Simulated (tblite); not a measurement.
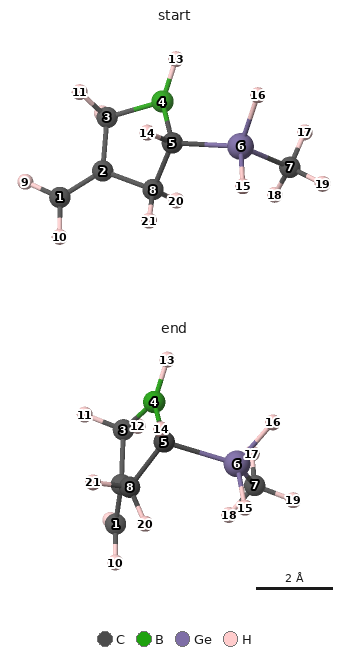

The structure of C$_{6}$H$_{13}$BGe before (top) and after (bottom) a relaxation, at one scale.

The picture is a ball-and-stick view, seen at a tilt.

Level of theory: tblite 0.8.0, GFN2-xTB geometry optimisation, gas phase. 

Describe what moved and what it gained.

After 245 geometry steps the energy has fallen by 21.0 kcal/mol. H9 moves most after the best rigid fit: 2.71 Å. Largest moves by element: H 2.71 Å, C 1.66 Å, B 0.80 Å, Ge 0.22 Å. Near-neighbour distances that change, for instance: C5–Ge6 1.900 → 2.012 Å, Ge6–H16 1.568 → 1.513 Å, B4–C5 1.599 → 1.551 Å, C5–C8 1.491 → 1.536 Å. Bond angles that change, for instance: B4–C5–H14 106.5° → 117.5°, B4–C5–Ge6 114.6° → 106.5°, Ge6–C5–C8 115.3° → 108.8°. Among other motions, torsion angles change about C5–C8 by about 85°, C2–C8 by about 70°, C2–C3 by about 35°. Cost: 3.5 s on 1 thread of Arm Neoverse N1, with other jobs on the host.
